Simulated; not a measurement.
**Nudged elastic band, with input and output: SiC18 (part 4 of 4)**

Continued. System: SiC18 (slab, 19 atoms in the cell). Method: DFT PBE, scalar-relativistic, plane waves, PAW, spin-polarised; cutoff 420 eV, 2×2×1 k-mesh, Fermi–Dirac smearing of 0.02 eV, collinear spins. It belongs to a series of runs on one base structure; here: band between the two ends.

Geometry of the input (Å; fractional positions):
```
7.3980  0.0000  0.0000
-3.6990  6.4069  0.0000
0.0000  0.0000  11.0000
C  0.0052  0.0018  0.0866
C  0.2268  0.1117  0.0860
C  0.0041  0.3347  0.0859
C  0.2257  0.4447  0.0866
C  0.0050  0.6677  0.0909
C  0.2258  0.7787  0.0909
C  0.3377  0.0009  0.0893
C  0.5600  0.1128  0.0899
C  0.3369  0.3333  0.0861
C  0.5580  0.4426  0.0912
C  0.3351  0.6658  0.0923
C  0.5591  0.7798  0.0960
C  0.6729  0.0038  0.0913
C  0.8940  0.1132  0.0861
C  0.6708  0.3337  0.0899
C  0.8931  0.4455  0.0893
C  0.6717  0.6666  0.0960
C  0.8957  0.7806  0.0923
Si 0.6159  0.7238  0.2790
```

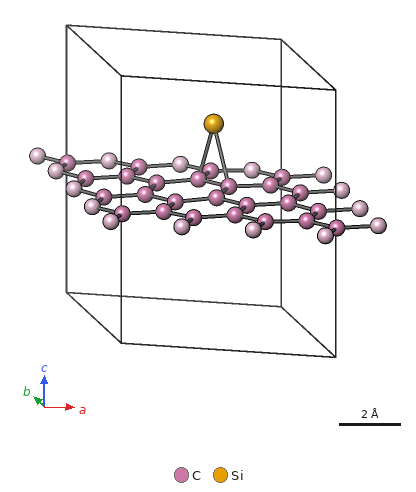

*The structure as given in the input (ball-and-stick view of the cell of the calculation, with the vacuum cut short, seen slightly off an axis; neighbours outside the cell are drawn fainter). An atom can appear more than once, as a periodic image.*

The last band as extended XYZ (Å, eV, eV/Å):
```
19
Lattice="7.3980 0.0000 0.0000 -3.6990 6.4069 0.0000 0.0000 0.0000 11.0000" Properties=species:S:1:pos:R:3:forces:R:3 image=0 energy=-5148.75042
C     0.0318    0.0116    0.9524   -0.0037  -0.0048  -0.0018
C     1.2645    0.7159    0.9456    0.0011   0.0026  -0.0036
C    -1.2081    2.1445    0.9452    0.0016  -0.0043  -0.0017
C     0.0247    2.8489    0.9521   -0.0012   0.0029  -0.0004
C    -2.4332    4.2781    1.0003   -0.0024  -0.0023  -0.0010
C    -1.2096    4.9888    1.0001    0.0026   0.0067  -0.0025
C     2.4952    0.0057    0.9821   -0.0025  -0.0038   0.0028
C     3.7255    0.7225    0.9887   -0.0020   0.0030   0.0003
C     1.2594    2.1355    0.9469   -0.0019  -0.0015   0.0013
C     2.4905    2.8359    1.0037   -0.0090  -0.0040   0.0039
C     0.0160    4.2657    1.0149   -0.0054  -0.0053  -0.0034
C     1.2515    4.9960    1.0558    0.0008   0.0044   0.0023
C     4.9640    0.0245    1.0041    0.0036  -0.0092   0.0023
C     6.1952    0.7250    0.9468    0.0028   0.0002   0.0026
C     3.7287    2.1377    0.9885    0.0068  -0.0019   0.0009
C     4.9593    2.8545    0.9820   -0.0030   0.0042   0.0014
C     2.5036    4.2708    1.0559    0.0032   0.0100   0.0026
C     3.7391    5.0014    1.0156    0.0091   0.0054  -0.0053
Si    1.8792    4.6374    3.0692   -0.0006  -0.0024  -0.0009
19
Lattice="7.3980 0.0000 0.0000 -3.6990 6.4069 0.0000 0.0000 0.0000 11.0000" Properties=species:S:1:pos:R:3:forces:R:3 image=1 energy=-5148.70722
C     0.0259    0.0202    0.9868   -0.0008   0.0001   0.0003
C     1.2619    0.7141    0.9710    0.0004  -0.0008   0.0001
C    -1.2049    2.1454    0.9424    0.0000  -0.0009  -0.0002
C     0.0280    2.8519    0.9707    0.0000   0.0005   0.0002
C    -2.4291    4.2690    1.0348   -0.0001   0.0007   0.0002
C    -1.2049    4.9829    1.0325   -0.0003  -0.0016   0.0001
C     2.4940    0.0031    1.0022   -0.0014   0.0013  -0.0002
C     3.7262    0.7140    0.9703    0.0015  -0.0006  -0.0003
C     1.2583    2.1334    0.9473    0.0009   0.0012   0.0003
C     2.4941    2.8266    0.9559    0.0005  -0.0005  -0.0038
C     0.0193    4.2692    1.0342   -0.0001   0.0016  -0.0004
C     1.2562    4.9942    1.0684    0.0004   0.0006  -0.0015
C     4.9620    0.0201    0.9857   -0.0020  -0.0011  -0.0005
C     6.1931    0.7279    0.9366    0.0006   0.0025  -0.0010
C     3.7298    2.1334    0.9470   -0.0020   0.0006   0.0002
C     4.9602    2.8519    0.9705    0.0003   0.0007   0.0000
C     2.4939    4.2582    0.9979   -0.0036  -0.0068   0.0006
C     3.7318    4.9941    1.0694   -0.0007   0.0003   0.0028
Si    2.4980    4.6910    3.0265    0.0065   0.0024   0.0032
19
Lattice="7.3980 0.0000 0.0000 -3.6990 6.4069 0.0000 0.0000 0.0000 11.0000" Properties=species:S:1:pos:R:3:forces:R:3 image=2 energy=-5148.75050
C     0.0240    0.0239    1.0092    0.0032   0.0004   0.0006
C     1.2628    0.7228    0.9939   -0.0003   0.0000  -0.0008
C    -1.2014    2.1442    0.9451   -0.0006   0.0004  -0.0002
C     0.0291    2.8546    0.9822   -0.0007  -0.0003  -0.0002
C    -2.4250    4.2657    1.0097   -0.0005   0.0008   0.0002
C    -1.2002    4.9891    0.9945   -0.0007  -0.0007   0.0004
C     2.4931    0.0060    0.9818    0.0007  -0.0001   0.0002
C     3.7235    0.7163    0.9450    0.0003   0.0012   0.0000
C     1.2593    2.1379    0.9941    0.0017  -0.0006   0.0006
C     2.4981    2.8367    1.0095    0.0010   0.0020  -0.0002
C     0.0235    4.2785    0.9948    0.0004   0.0008  -0.0008
C     1.2482    5.0018    1.0102   -0.0010  -0.0013  -0.0006
C     4.9559    0.0116    0.9497    0.0001  -0.0004  -0.0003
C     6.1908    0.7246    0.9494   -0.0007   0.0007  -0.0003
C     3.7293    2.1360    0.9492   -0.0011  -0.0004   0.0003
C     4.9642    2.8490    0.9495    0.0009   0.0001   0.0002
C     2.4841    4.2720    1.0566    0.0004  -0.0005   0.0005
C     3.7372    4.9955    1.0558   -0.0015  -0.0017   0.0000
Si    3.1137    4.6343    3.0697   -0.0018  -0.0003   0.0001
19
Lattice="7.3980 0.0000 0.0000 -3.6990 6.4069 0.0000 0.0000 0.0000 11.0000" Properties=species:S:1:pos:R:3:forces:R:3 image=3 energy=-5148.70720
C     0.0281    0.0343    0.9554    0.0028   0.0014  -0.0012
C     1.2639    0.7274    0.9467   -0.0026  -0.0012   0.0002
C    -1.2041    2.1467    0.9704    0.0044   0.0005   0.0003
C     0.0282    2.8576    1.0022   -0.0052  -0.0007  -0.0002
C    -2.4331    4.2735    1.0688    0.0027   0.0009   0.0017
C    -1.1960    4.9985    1.0344   -0.0021  -0.0003   0.0000
C     2.4942    0.0088    0.9703    0.0015  -0.0016   0.0003
C     3.7271    0.7154    0.9422    0.0017   0.0007   0.0002
C     1.2603    2.1468    0.9706    0.0051   0.0009   0.0000
C     2.4963    2.8406    0.9865   -0.0050   0.0031  -0.0007
C     0.0282    4.2848    1.0327    0.0013   0.0008  -0.0002
C     1.2524    4.9985    1.0351   -0.0016  -0.0023   0.0002
C     4.9600    0.0088    0.9707    0.0008   0.0019  -0.0004
C     6.1904    0.7274    0.9470   -0.0013  -0.0006  -0.0001
C     3.7271    2.1328    0.9363    0.0048  -0.0015   0.0000
C     4.9581    2.8406    0.9860   -0.0055   0.0007   0.0012
C     2.4895    4.2735    1.0699    0.0022  -0.0023  -0.0050
C     3.7272    5.0096    0.9981   -0.0045   0.0000   0.0042
Si    3.7291    4.5747    3.0268    0.0006  -0.0003  -0.0004
19
Lattice="7.3980 0.0000 0.0000 -3.6990 6.4069 0.0000 0.0000 0.0000 11.0000" Properties=species:S:1:pos:R:3:forces:R:3 image=4 energy=-5148.75042
C     0.0320    0.0245    1.0041    0.0036  -0.0092   0.0023
C     1.2632    0.7250    0.9468    0.0028   0.0002   0.0026
C    -1.2033    2.1377    0.9885    0.0068  -0.0019   0.0009
C     0.0273    2.8545    0.9820   -0.0029   0.0042   0.0014
C    -2.4284    4.2708    1.0559    0.0032   0.0100   0.0026
C    -1.1929    5.0014    1.0156    0.0092   0.0054  -0.0053
C     2.4978    0.0116    0.9524   -0.0037  -0.0048  -0.0018
C     3.7305    0.7159    0.9456    0.0011   0.0026  -0.0036
C     1.2579    2.1445    0.9452    0.0016  -0.0043  -0.0017
C     2.4907    2.8489    0.9521   -0.0013   0.0029  -0.0004
C     0.0328    4.2781    1.0003   -0.0024  -0.0023  -0.0010
C     1.2564    4.9888    1.0001    0.0025   0.0067  -0.0025
C     4.9612    0.0057    0.9821   -0.0025  -0.0038   0.0028
C     6.1915    0.7225    0.9887   -0.0020   0.0030   0.0003
C     3.7254    2.1355    0.9469   -0.0019  -0.0015   0.0013
C     4.9565    2.8359    1.0037   -0.0090  -0.0040   0.0039
C     2.4820    4.2657    1.0149   -0.0054  -0.0053  -0.0034
C     3.7175    4.9960    1.0558    0.0007   0.0045   0.0023
Si    4.3452    4.6374    3.0692   -0.0006  -0.0024  -0.0009
```

Key numbers:

```json
{"quantity": "outcome", "value": "converged"}
{"quantity": "highest image above the start", "value": "0.043 eV"}
{"quantity": "highest image above the end", "value": "0.043 eV"}
{"quantity": "electrons treated", "value": "76"}
{"quantity": "hardware", "value": "2 threads of AMD EPYC (Zen 5), 16 GiB of memory available, shared host"}
{"quantity": "wall time", "value": "4 min (CPU time 6.8 min)"}
{"quantity": "peak memory", "value": "1.8 GiB"}
```

Notes:

The k-point mesh may be coarse for a cell of this size, so the results may not be converged.
